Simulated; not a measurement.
# SiBr5: a trial structure relaxed, part 3 of 4

The task: take a trial cell of SiBr5 to zero force and stress.

DFT PBE, scalar-relativistic, plane waves, PAW. Earlier steps stand in the parts before.

## (4) Final relaxation

The end of the coarse run is made exact in the group found at a tolerance of 0.06 Å and reduced to its primitive cell.

input.yaml

```yaml
crystal:
  lattice:
    - [5.4911087909, 0.0, 0.0]
    - [-2.7455543955, 4.7554397079, 0.0]
    - [0.0, 0.0, 10.2672932626]
  atoms:
    - { symbol: Si, position: [0.0, 0.0, 0.5] }
    - { symbol: Br, position: [0.5, 0.0, 0.0] }
    - { symbol: Br, position: [0.0, 0.5, 0.0] }
    - { symbol: Br, position: [0.5, 0.5, 0.0] }
    - { symbol: Br, position: [0.3333333333, 0.6666666667, 0.5] }
    - { symbol: Br, position: [0.6666666667, 0.3333333333, 0.5] }
basis:
  ecutwfc: 420
kpoints:
  mp_grid: { grid: [12, 12, 4] }
hamiltonian:
  xc: pbe
scf:
  occupations: { method: gaussian, width: 0.1 }
output:
  forces: true
  stress: true
  eigenvalues: true
  write_density: true
  write_potential: true
  elf: true
  volumetric_format: npy
relax:
  adjacent_minimum: "off"
  f_tol: 0.01
  max_steps: 80
  cell: { stress_tol: 0.05 }
```

Started as:

```bash
dft run input.yaml --threads 1 --pin off --max-ram 2560MiB --backend cpu --events-out ev --progress --plain --runs-dir out
```

The program printed:

```text
Warning: RAYON_NUM_THREADS=1 ignored (pool sized by the plan → 1); use --threads N
Engine: dft, x86_64-unknown-linux-gnu
Pseudopotentials: kind: paw
Pseudopotential: Si, paw, valence charge 4, recommended cutoff 420 eV (normal), Si.paw
Pseudopotential: Br, paw, valence charge 7, recommended cutoff 420 eV (normal), Br.paw
Functional definition: PBE
  parameter kappa = 0.804
  parameter beta = 0.06672455060314922
  exchange = pbe_x(kappa = kappa, mu = beta*pi^2/3)
  correlation = pbe_c(beta = beta)
Crystal: 6 atoms, lattice volume = 268.106 Å³
Basis set: ecut = 420 eV, 5273 PW (Γ), exchange–correlation on 80×80×144 points (8 copies of the dense FFT grid, shifted against one another)
Bands: 26, of which v1, the nominal top of the filled ones, is band 20 counted from 1 (19 counted from 0)
Symmetry: 24 space group operations
Space group: P6/mmm (ITA 191), of the structure as read, at distance tolerance 6.4e-5 Å
k-points: 57 of 576
Non-local potential: Si, projectors of the file, l = 0: 2, l = 1: 2, l = 2: 2
Non-local potential: Br, projectors of the file, l = 0: 2, l = 1: 2, l = 2: 2
PAW form: soft (Blöchl's): semilocal exchange-correlation on the pseudo side does not see the compensation charge
PAW one-centre angular grid: Si, 110 points (default); XC on 64 Gauss nodes
PAW one-centre angular grid: Br, 110 points (default); XC on 64 Gauss nodes
Initial density: superposition of atomic densities (neutral atoms: chi_scale 0, normalization atom), corrected by the library's trained network
Initial wavefunctions: pseudopotential atomic-orbital guess
Functional: x = pbe(κ = 0.804, μ = 0.2195149727645171), c = pbe(β = 0.06672455060314922)
SCF iter   1: F=—  HF=-14549.478067 eV  |F-HF|=—  |Δ(HF+E_count)|=         —  Δρ=7.10e-3  dr2=1.17e0  ethr=1.77e-3  ⟨swp⟩=7.9  Hψ=8246  notcnv=0
preconditioner: auto → LDOS  [metal: Δε(μ)=0.039 eV  Ē_g=8.055 eV  σ=0.100 eV  W_gap=0.22  n_scr=36 (ndim 8)  ℏωp=13.8 eV  f_vac=0.269  D(μ)=2.77/eV (n_scr^D=10)  β→1.0]
SCF iter   2: F=—  HF=-14549.367376 eV  |F-HF|=—  |Δ(HF+E_count)|=   1.11e-1  Δρ=1.47e-3  dr2=1.44e-2  ethr=1.77e-3  ⟨swp⟩=2.2  Hψ=2022  notcnv=0  defer=69
SCF iter   3: F=—  HF=-14549.365190 eV  |F-HF|=—  |Δ(HF+E_count)|=   2.19e-3  Δρ=3.91e-4  dr2=5.99e-4  ethr=3.70e-5  ⟨swp⟩=2.8  Hψ=2487  notcnv=0  defer=69
SCF iter   4: F=—  HF=-14549.365247 eV  |F-HF|=—  |Δ(HF+E_count)|=   5.72e-5  Δρ=2.42e-4  dr2=5.40e-4  ethr=1.54e-6  ⟨swp⟩=2.5  Hψ=2461  notcnv=0  defer=69
SCF iter   5: F=—  HF=-14549.365201 eV  |F-HF|=—  |Δ(HF+E_count)|=   4.67e-5  Δρ=5.06e-5  dr2=2.66e-5  ethr=1.38e-6  ⟨swp⟩=1.1  Hψ=1417  notcnv=0  defer=69
SCF iter   6: F=—  HF=-14549.365300 eV  |F-HF|=—  |Δ(HF+E_count)|=   9.93e-5  Δρ=1.14e-5  dr2=3.97e-7  ethr=6.83e-8  ⟨swp⟩=2.6  Hψ=2161  notcnv=0  defer=69
SCF iter   7: F=-14549.365300 eV  HF=-14549.365300 eV  |F-HF|=1.76e-8  |Δ(HF+E_count)|=   2.73e-7  Δρ=2.89e-6  dr2=3.34e-8  ethr=2.56e-10  ⟨swp⟩=17.5  Hψ=13781  notcnv=0
SCF 1 converged in 7 iterations: F = -14549.365300 eV  dr2 = 3.34e-8
relax step   1: F+E_penalty+E_count = -14549.36530014 eV  Δ(F+E_penalty+E_count) = +0.000e0 eV  max|allowed force component| = 5.860e-16 eV/Å  Δτ_max = 0.0000 Å  P = +0.200 GPa  Ω = 268.106 Å³  (7 SCF iters, dr2 threshold 1.00e-7 eV, accepted)
Crystal: 6 atoms, lattice volume = 269.625 Å³
Basis set: ecut = 420 eV, 5285 PW (Γ), exchange–correlation on 80×80×144 points (8 copies of the dense FFT grid, shifted against one another)
Initial density: handed on by an earlier stage of this run
Initial wavefunctions: those handed on with the density
iter 1 solved again at ethr=1.94e-5 eV; its pass at ethr=3.10e-3 eV (dr2=7.57e-3 eV) is discarded
SCF iter   1: F=—  HF=-14549.367917 eV  |F-HF|=—  |Δ(HF+E_count)|=         —  Δρ=5.11e-4  dr2=7.17e-3  ethr=1.94e-5  ⟨swp⟩=3.0  Hψ=8103  notcnv=0
preconditioner: auto → LDOS  [metal: Δε(μ)=0.074 eV  Ē_g=8.438 eV  σ=0.100 eV  W_gap=0.36  n_scr=36 (ndim 8)  ℏωp=14.1 eV  f_vac=0.271  D(μ)=3.63/eV (n_scr^D=22)  β→1.0]
SCF iter   2: F=—  HF=-14549.367332 eV  |F-HF|=—  |Δ(HF+E_count)|=   5.85e-4  Δρ=1.59e-4  dr2=2.10e-4  ethr=1.84e-5  ⟨swp⟩=1.0  Hψ=1483  notcnv=0
SCF iter   3: F=—  HF=-14549.367396 eV  |F-HF|=—  |Δ(HF+E_count)|=   6.39e-5  Δρ=9.64e-5  dr2=9.08e-5  ethr=5.38e-7  ⟨swp⟩=2.0  Hψ=2425  notcnv=0
SCF iter   4: F=—  HF=-14549.367383 eV  |F-HF|=—  |Δ(HF+E_count)|=   1.29e-5  Δρ=3.10e-5  dr2=9.43e-6  ethr=2.33e-7  ⟨swp⟩=1.0  Hψ=1484  notcnv=0
SCF iter   5: F=-14549.367382 eV  HF=-14549.367382 eV  |F-HF|=1.35e-7  |Δ(HF+E_count)|=   1.40e-6  Δρ=5.01e-6  dr2=1.99e-7  ethr=6.85e-10  ⟨swp⟩=11.5  Hψ=13260  notcnv=0
SCF 2 converged in 5 iterations: F = -14549.367382 eV  dr2 = 1.99e-7
relax step   2: F+E_penalty+E_count = -14549.36738161 eV  Δ(F+E_penalty+E_count) = -2.081e-3 eV  max|allowed force component| = 2.961e-16 eV/Å  Δτ_max = 0.0000 Å  P = -0.039 GPa  Ω = 269.625 Å³  energy of the carried Pulay correction = -6.486e-5 eV  (5 SCF iters, dr2 threshold 2.67e-7 eV, accepted)
Crystal: 6 atoms, lattice volume = 268.934 Å³
Basis set: ecut = 420 eV, 5261 PW (Γ), exchange–correlation on 80×80×144 points (8 copies of the dense FFT grid, shifted against one another)
iter 1 solved again at ethr=9.31e-7 eV; its pass at ethr=3.10e-3 eV (dr2=3.63e-4 eV) is discarded
SCF iter   1: F=—  HF=-14549.367560 eV  |F-HF|=—  |Δ(HF+E_count)|=         —  Δρ=1.32e-4  dr2=3.71e-4  ethr=9.31e-7  ⟨swp⟩=2.9  Hψ=7844  notcnv=0
preconditioner: auto → LDOS  [metal: Δε(μ)=0.071 eV  Ē_g=8.457 eV  σ=0.100 eV  W_gap=0.38  n_scr=36 (ndim 8)  ℏωp=14.1 eV  f_vac=0.270  D(μ)=4.19/eV (n_scr^D=22)  β→1.0]
SCF iter   2: F=—  HF=-14549.367532 eV  |F-HF|=—  |Δ(HF+E_count)|=   2.74e-5  Δρ=2.26e-5  dr2=2.45e-6  ethr=9.31e-7  ⟨swp⟩=1.0  Hψ=1482  notcnv=0
SCF iter   3: F=—  HF=-14549.367632 eV  |F-HF|=—  |Δ(HF+E_count)|=   1.00e-4  Δρ=8.75e-6  dr2=3.93e-7  ethr=6.29e-9  ⟨swp⟩=2.1  Hψ=2597  notcnv=0
SCF iter   4: F=—  HF=-14549.367632 eV  |F-HF|=—  |Δ(HF+E_count)|=   4.69e-8  Δρ=2.02e-6  dr2=3.89e-8  ethr=1.01e-9  ⟨swp⟩=1.9  Hψ=2456  notcnv=0
SCF iter   5: F=-14549.367632 eV  HF=-14549.367632 eV  |F-HF|=3.00e-9  |Δ(HF+E_count)|=   3.86e-9  Δρ=7.97e-7  dr2=6.07e-9  ethr=2.00e-11  ⟨swp⟩=9.8  Hψ=10058  notcnv=0
SCF 3 converged in 5 iterations: F = -14549.367632 eV  dr2 = 6.07e-9
relax step   3: F+E_penalty+E_count = -14549.36763225 eV  Δ(F+E_penalty+E_count) = -2.506e-4 eV  max|allowed force component| = 1.480e-16 eV/Å  Δτ_max = 0.0000 Å  P = -0.030 GPa  Ω = 268.934 Å³  energy of the carried Pulay correction = -3.805e-5 eV  (5 SCF iters, dr2 threshold 7.79e-9 eV, accepted)
[... 13 lines left out ...]
relax step   4: F+E_penalty+E_count = -14549.37230961 eV  Δ(F+E_penalty+E_count) = -4.677e-3 eV  max|allowed force component| = 4.318e-16 eV/Å  Δτ_max = 0.0000 Å  P = +0.052 GPa  Ω = 255.137 Å³  energy of the carried Pulay correction = +5.106e-4 eV  (8 SCF iters, dr2 threshold 7.79e-9 eV, accepted)
[... 12 lines left out ...]
relax step   5: F+E_penalty+E_count = -14549.37519296 eV  Δ(F+E_penalty+E_count) = -2.883e-3 eV  max|allowed force component| = 3.269e-16 eV/Å  Δτ_max = 0.0000 Å  P = +0.056 GPa  Ω = 242.214 Å³  energy of the carried Pulay correction = +1.052e-3 eV  (7 SCF iters, dr2 threshold 2.52e-8 eV, accepted)
[... 10 lines left out ...]
relax step   6: F+E_penalty+E_count = -14549.37535947 eV  Δ(F+E_penalty+E_count) = -1.665e-4 eV  max|allowed force component| = 2.961e-16 eV/Å  Δτ_max = 0.0000 Å  P = +0.020 GPa  Ω = 240.903 Å³  energy of the carried Pulay correction = +1.108e-3 eV  (5 SCF iters, dr2 threshold 1.89e-8 eV, accepted)
[... 11 lines left out ...]
relax step   7: F+E_penalty+E_count = -14549.37533611 eV  Δ(F+E_penalty+E_count) = +2.335e-5 eV  max|allowed force component| = 2.899e-16 eV/Å  Δτ_max = 0.0000 Å  P = -0.003 GPa  Ω = 241.840 Å³  energy of the carried Pulay correction = +1.067e-3 eV  (7 SCF iters, accepted)
Basis set: ecut = 420 eV, 4669 PW (Γ), exchange–correlation on 80×80×128 points (8 copies of the dense FFT grid, shifted against one another)
Initial wavefunctions: pseudopotential atomic-orbital guess (no wavefunctions were taken with the density)
iter 1 solved again at ethr=2.48e-7 eV; its pass at ethr=3.10e-3 eV (dr2=9.69e-5 eV) is discarded
SCF iter   1: F=—  HF=-14549.374122 eV  |F-HF|=—  |Δ(HF+E_count)|=         —  Δρ=4.23e-5  dr2=4.83e-7  ethr=2.48e-7  ⟨swp⟩=4.4  Hψ=13003  notcnv=0
preconditioner: auto → LDOS  [metal: Δε(μ)=0.072 eV  Ē_g=8.523 eV  σ=0.100 eV  W_gap=0.37  n_scr=34 (ndim 8)  ℏωp=14.9 eV  f_vac=0.189  D(μ)=3.87/eV (n_scr^D=22)  β→1.0]
SCF iter   2: F=—  HF=-14549.374243 eV  |F-HF|=—  |Δ(HF+E_count)|=   1.21e-4  Δρ=3.39e-6  dr2=3.81e-8  ethr=1.24e-9  ⟨swp⟩=2.5  Hψ=2641  notcnv=0
SCF iter   3: F=—  HF=-14549.374243 eV  |F-HF|=—  |Δ(HF+E_count)|=   1.95e-9  Δρ=1.46e-6  dr2=1.30e-8  ethr=9.77e-11  ⟨swp⟩=2.0  Hψ=2470  notcnv=0
SCF iter   4: F=—  HF=-14549.374243 eV  |F-HF|=—  |Δ(HF+E_count)|=   1.81e-9  Δρ=5.33e-7  dr2=1.03e-9  ethr=3.33e-11  ⟨swp⟩=1.0  Hψ=1482  notcnv=0
SCF iter   5: F=-14549.374243 eV  HF=-14549.374243 eV  |F-HF|=3.64e-11  |Δ(HF+E_count)|=  2.04e-10  Δρ=1.27e-7  dr2=5.09e-11  ethr=1.00e-12  ⟨swp⟩=7.9  Hψ=10260  notcnv=0
SCF 8 converged in 5 iterations: F = -14549.374243 eV  dr2 = 5.09e-11
relax step   8: F+E_penalty+E_count = -14549.37424258 eV  Δ(F+E_penalty+E_count) = +1.094e-3 eV  max|allowed force component| = 3.701e-16 eV/Å  Δτ_max = 0.0000 Å  P = -0.003 GPa  Ω = 241.840 Å³  stress off target by 2.55e-3 GPa  SCF on the basis re-selected at this cell (its energy is not comparable with the rows above)  (5 SCF iters)
basis re-selected at this cell: Δ(F+E_penalty+E_count) = +1.094e-3 eV, ΔP = +0.000 GPa vs the last step (what re-selecting the basis moved, of the pressure what is left beyond the Pulay correction that the steps carried, after the strain that the cell walked since its last selection, with what the two solves' SCF thresholds leave and, on support functions, any second-order correction that the steps lacked; it is no measure of the basis error at this ecutwfc). The dense FFT grid was sized anew with the basis: this SCF ran on 40×40×64 points, the steps before it on 40×40×72, so part of this shift can come from that change (see relax.cell in the input reference). This SCF's stress stands 2.55e-3 GPa from its target on what of the cell is left free (relax.cell.stress_tol is 5.00e-2 GPa) and its largest allowed force component is 3.70e-16 eV/Å (relax.f_tol is 1.00e-2 eV/Å): within both
SCF converged after 5 iterations
Free energy (F): -14549.374243 eV
Harris-Foulkes:  -14549.374243 eV  (|F-HF|=3.64e-11)
Internal energy: -14549.354888 eV  (E = F + TS)
E sigma→0 (E₀):  -14549.364565 eV
Entropy (-TS):   -0.019355 eV (-3.226 meV/atom)
Fermi energy:    1.158741 eV
--- Per-component energies (eV) ---
  E_band       = -183.174012
  E_kinetic    = 691.057455
  E_local      = -1613.784977  (includes V_loc(G=0)·N_el)
  E_nonlocal   = 377.740250
  E_hartree    = 486.495590
  E_xc         = -1366.919267
  E_vxc        = -550.638816  (∫ρ·V_xc dr)
  E_paw        = -11745.885313  (= ΣΔE_a)
  E_vpaw       = -60.538912  (= ΣTr[D̂ρ^β])
  E_aug_tail   = 0.000010  (compensation charges beyond the density's cutoff)
  E_ewald      = -1378.058635
  E_smearing   = -0.019355  (= −TS)
  E_closure    = -0.000000  (closes the sum)
  Σ components = -14549.374243   (vs F -14549.374243, Δ=0.00e0)
--- Forces (eV/Å), atoms counted from 1 ---
  atom   1  Si     0.00000000     0.00000000     0.00000000
  atom   2  Br     0.00000000     0.00000000     0.00000000
  atom   3  Br    -0.00000000    -0.00000000     0.00000000
  atom   4  Br    -0.00000000     0.00000000     0.00000000
  atom   5  Br     0.00000000    -0.00000000    -0.00000000
  atom   6  Br    -0.00000000     0.00000000     0.00000000
  max |Σ_I F_I| component: 3.70e-17 eV/Å
--- Stress (GPa, compression-positive) ---
       -0.002545      -0.000000       0.000000
        0.000000      -0.002545      -0.000000
        0.000000      -0.000000      -0.002503
  P = ⅓ Tr σ = -0.0025 GPa (-0.025 kbar)
--- Band table (eV; the first three rows and the last of 57) ---
  k-point 0: bands = ["-15.4841", "-13.3476", "-12.7742", "-12.7742", "-12.1158", "-6.0460", "-5.4358", "-3.4567", "-3.4567", "-2.7731", "-2.0523", "-2.0523", "-1.3314", "-1.1086", "-1.1086", "-0.2217", "-0.2217", "0.2231", "1.9095", "2.0991", "3.0375", "3.0375", "3.9615", "3.9615", "5.1809", "6.7534"]
  k-point 1: bands = ["-15.4840", "-13.3477", "-12.7742", "-12.7742", "-12.1158", "-6.0462", "-5.4362", "-3.4566", "-3.4566", "-2.7443", "-2.0533", "-2.0533", "-1.3837", "-1.1091", "-1.1091", "-0.2192", "-0.2192", "0.2250", "1.9019", "2.0991", "3.0375", "3.0375", "3.9609", "3.9609", "5.4574", "6.7837"]
  k-point 2: bands = ["-15.4840", "-13.3478", "-12.7742", "-12.7742", "-12.1158", "-6.0463", "-5.4366", "-3.4565", "-3.4565", "-2.7136", "-2.0543", "-2.0543", "-1.4375", "-1.1095", "-1.1095", "-0.2167", "-0.2167", "0.2270", "1.8948", "2.0991", "3.0375", "3.0375", "3.9604", "3.9604", "5.8542", "6.7986"]
  k-point 56: bands = ["-14.4146", "-14.4146", "-12.8759", "-12.7561", "-12.7561", "-6.2793", "-3.2091", "-3.2091", "-2.5583", "-1.6999", "-1.6999", "-1.4904", "-1.4904", "-1.3293", "-0.5399", "-0.5399", "-0.3308", "0.0679", "0.0679", "1.0317", "1.2161", "1.2187", "3.3300", "3.3300", "7.4123", "7.7276"]
--- Relaxed structure (7 steps of the walk, 7 accepted, 1 SCFs on fresh bases) ---
  F+E_penalty+E_count = -14549.37424258 eV   max|allowed force component| = 3.701e-16 eV/Å   (the final SCF, on the basis selected at the relaxed cell)
  cell:  # Å, volume = 241.8396 Å³
    - [5.5119611770977714, 2.897714499476889e-11, 0.0]
    - [-2.7559805885739808, 4.773498404025758, 0.0]
    - [0.0, 0.0, 9.191458281953718]
  atoms:
    - { symbol: Si, position: [-2.42338242926627e-33, -4.877941398482646e-33, 0.5] }
    - { symbol: Br, position: [0.49999999999999994, 0.0, 0.0] }
    - { symbol: Br, position: [0.0, 0.5, 0.0] }
    - { symbol: Br, position: [0.5, 0.5000000000000001, 0.0] }
    - { symbol: Br, position: [0.33333333333333337, 0.6666666666666669, 0.5] }
    - { symbol: Br, position: [0.6666666666666667, 0.33333333333333337, 0.5] }
```

It took 7.1 min on 1 thread of Intel Xeon at 2.50GHz (Skylake/Cascade Lake), shared host; peak memory 0.68 GiB.

Step by step:

| step | E - E(step 1) (eV/cell) | largest force component (eV/Å) | pressure (GPa) | volume (Å³) |
| --- | --- | --- | --- | --- |
| 1 | 0.0000 | 0.0000 | 0.20 | 268.11 |
| 2 | -0.0021 | 0.0000 | -0.04 | 269.62 |
| 3 | -0.0023 | 0.0000 | -0.03 | 268.93 |
| 4 | -0.0070 | 0.0000 | 0.05 | 255.14 |
| 5 | -0.0099 | 0.0000 | 0.06 | 242.21 |
| 6 | -0.0101 | 0.0000 | 0.02 | 240.90 |
| 7 | -0.0100 | 0.0000 | 0.00 | 241.84 |
| 8 | -0.0089 | 0.0000 | 0.00 | 241.84 |

Step 1 is the start. Step 8 repeats the geometry before it on a plane-wave basis chosen anew for that cell, so its energy need not be comparable with the rows above.

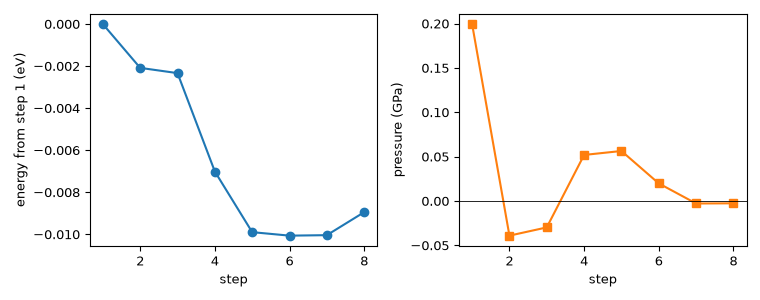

Energy and pressure along the relaxation.

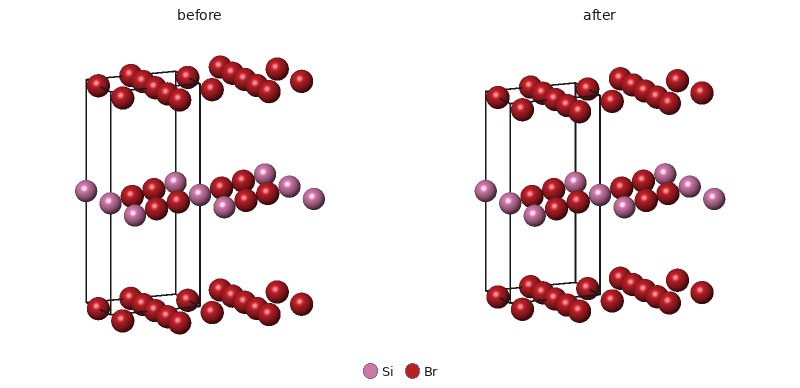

The structure before (left) and after (right) the relaxation, drawn at the same scale.

|  | before | after | change |
| --- | --- | --- | --- |
| a (Å) | 5.491 | 5.512 | +0.4 % |
| b (Å) | 5.491 | 5.512 | +0.4 % |
| c (Å) | 10.267 | 9.191 | -10.5 % |
| volume (Å³/atom) | 44.68 | 40.31 | -9.8 % |
| shortest distance (Å) | 2.746 | 2.756 | +0.4 % |
| space group (0.01 Å) | P6/mmm | P6/mmm | same |

Forces and stress were held to the start's 24 operations: a distortion of lower symmetry was not tested.

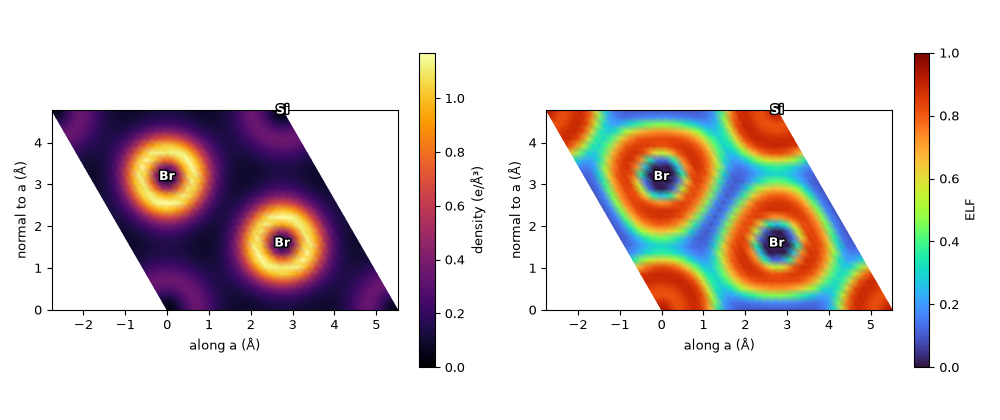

Density (left) and ELF (right) in a lattice plane of the grid's cell (edges 5.51 and 5.51 Å, at 0.500 of the third edge), which holds Si and Br. Only atoms in the plane are labelled. Both are smooth fields of the valence electrons: close to the nuclei they are not physical.

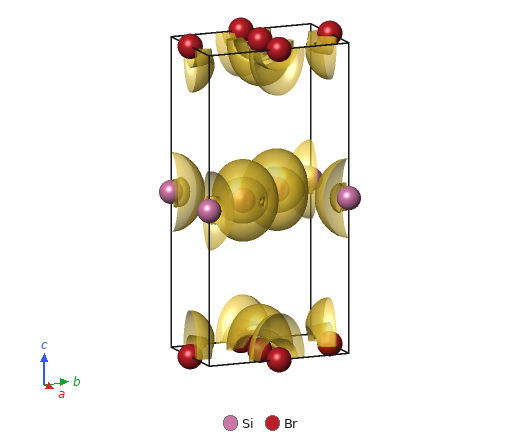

Surface of ELF = 0.84, drawn in one cell.

The highest ELF values outside the cores: 0.94 beside Br, off the lines to its neighbours, 0.8 Å from Br; 0.90 in the shell around Si, 0.9 Å from Si.

[end of part 3 of 4]
